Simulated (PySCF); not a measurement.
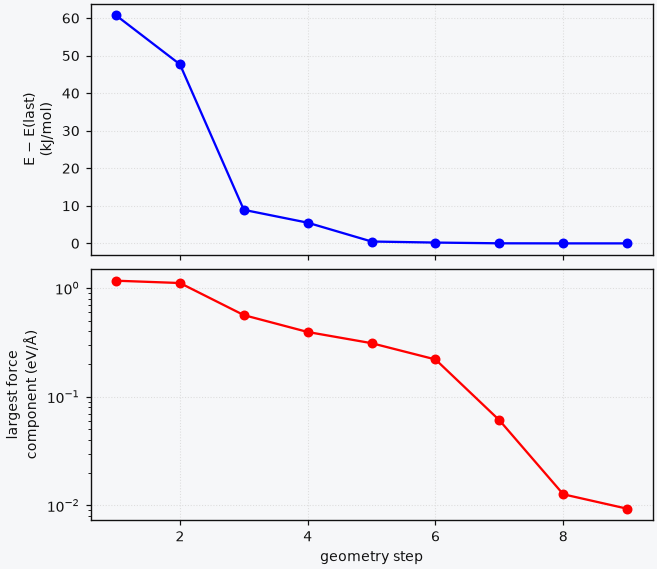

History of a geometry optimisation. The start has point group C2h, which is kept. A held symmetry can leave a saddle point.

Cu2H4 molecule, multiplicity 3; UKS-based PBE0, Cu def2-TZVP, H def2-TZVP; non-relativistic Hamiltonian; density fitting in PySCF.

### How did the optimisation end?

The optimisation met its thresholds at geometry 9, counting the start as the first. The energy fell by about 61 kJ/mol from the first step to the last. The largest force component goes from about 1.2 eV/Å at the start to 9 × 10⁻³ eV/Å at the end.

Time and hardware: the PySCF run behind this (6 atoms in its input) took 32 s of wall time on 2 threads of AMD EPYC 9R14 (Zen 4). The host was shared with other jobs.
